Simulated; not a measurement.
C₂FSi (doublet)

Input file:

```
crystal:
  periodic: [false, false, false]
  atoms:
    - { symbol: F, position_ang: [0.06544, 0.10714, 1.69386] }
    - { symbol: C, position_ang: [-0.04216, -0.11674, 0.40216] }
    - { symbol: C, position_ang: [-0.33091, -0.80264, -0.63223] }
    - { symbol: Si, position_ang: [0.30763, 0.81224, -1.46379] }
magnetization:
  spin_polarized: true
  initial_magnetization: 1
basis:
  gaussian: { orbitals: "6-31G" }
hamiltonian:
  xc: cam_b3lyp
  dispersion: d4
relax:
  f_tol: 0.02
  max_steps: 40
output:
  orbitals: {}
```

Run with:

```sh
dft run input.yaml --threads 1 --pin off --max-ram 2048MiB --backend cpu --events-out ev --progress --plain --runs-dir out
```

The fields are those of the relaxed geometry.

Method: UKS CAM-B3LYP-D4/6-31G.

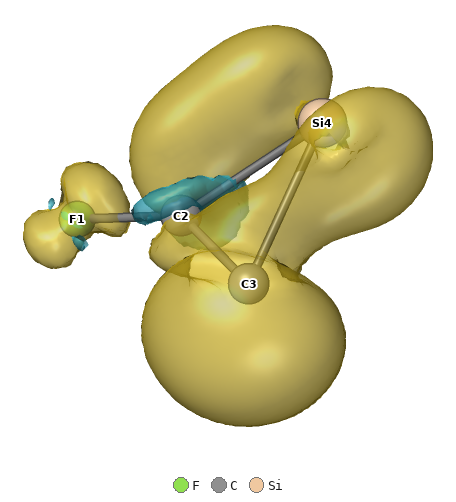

Figure 1. Isosurfaces of the spin density at +0.02 (yellow) and −0.02 e/Å³ (cyan), seen at a tilt.

### Describe the spin distribution.

The unpaired spin (1 electron) lies mostly on C3 (about 0.6), Si4 (about 0.2) and C2 (about 0.1), in electrons by Hirshfeld's partition.

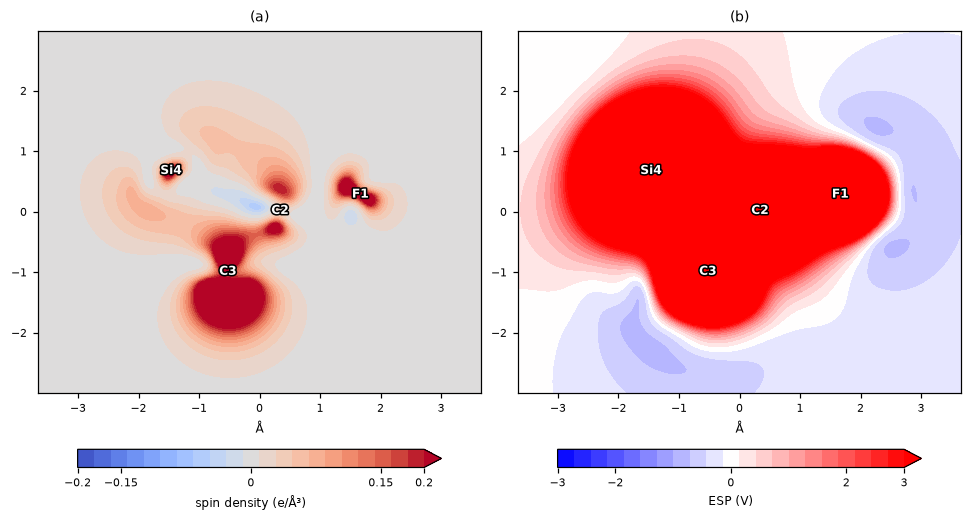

Figure 2. (a) spin density (α minus β); (b) molecular electrostatic potential on the molecular plane.

### Read the bonding off the picture.

- The section cuts through F, C and Si sites.
- In this plane, outside the dense part of the molecule, the potential is most negative (−0.8 V) near C3.

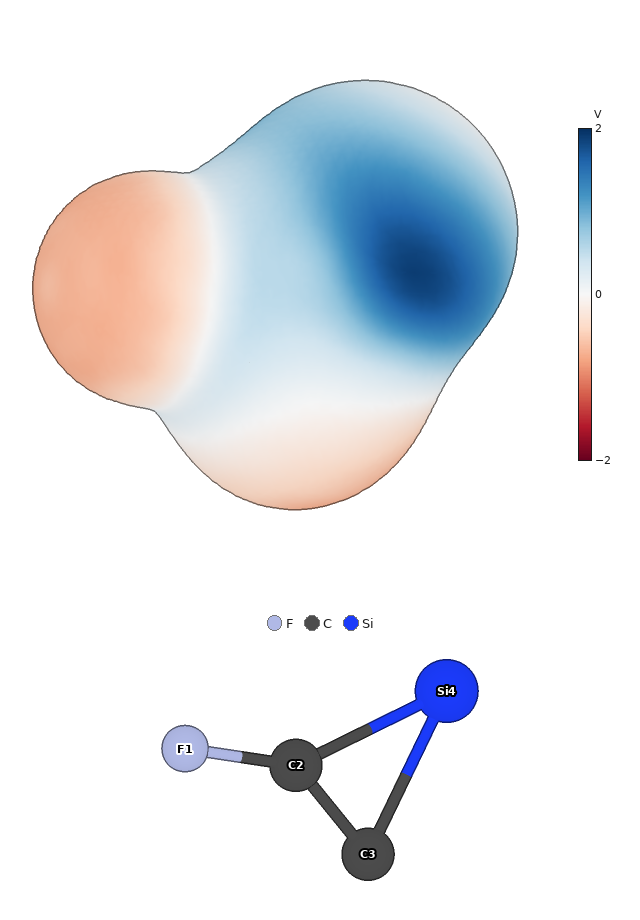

Figure 3. The electrostatic potential painted on the density surface at 0.002 e/bohr³, seen at a tilt; red is negative and blue positive. The bare structure is drawn below in the same view.

### Which sites attract a positive test charge, and which a negative one?

A positive charge is drawn to the negative regions and a negative charge to the positive ones. The most negative region (about −0.8 V) lies over C3, the most positive (about +1.9 V) over Si4.

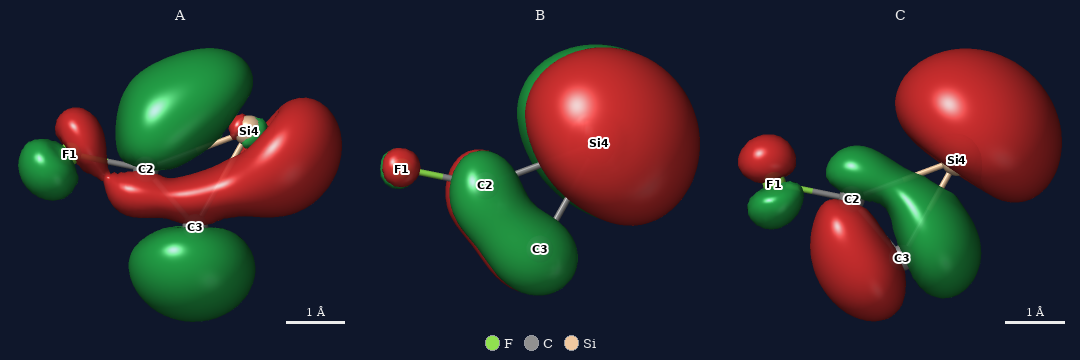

Figure 4. Three frontier orbitals at ±0.1 Å⁻³ᐟ² (green and red are the two phases), in no order.

### Which picture is the HOMO−1, the HOMO and the LUMO? All are α orbitals.

C is the HOMO−1 (α) (−9.27 eV). By Hirshfeld shares it lies mainly on Si4 (about 60 %), C3 (about 25 %) and C2 (about 10 %); it is symmetric in the molecular plane (an in-plane orbital: σ, lone-pair or in-plane π type). A is the HOMO (α) (−8.09 eV). Its weight (Hirshfeld) is mainly on C3 (about 40 %), Si4 (about 30 %), C2 (about 20 %) and F1 (about 10 %); it is symmetric in the molecular plane (an in-plane orbital: σ, lone-pair or in-plane π type). B is the LUMO (α) (−1.38 eV). It lies mainly on Si4 (about 80 %), C3 (about 10 %) and C2 (about 10 %); it changes sign across the molecular plane (π type); π-bonding across C2–C3.

### What is the gap between the highest occupied and lowest empty α orbitals?

6.71 eV between the orbital energies.

Timing: the CAM-B3LYP-D4/6-31G relaxation behind this (4 atoms in its input) needed 18 s (wall time) on one thread of Arm Neoverse V1, with a peak memory of 0.13 GiB. The host was shared, so the time is rough. The program was a development build.
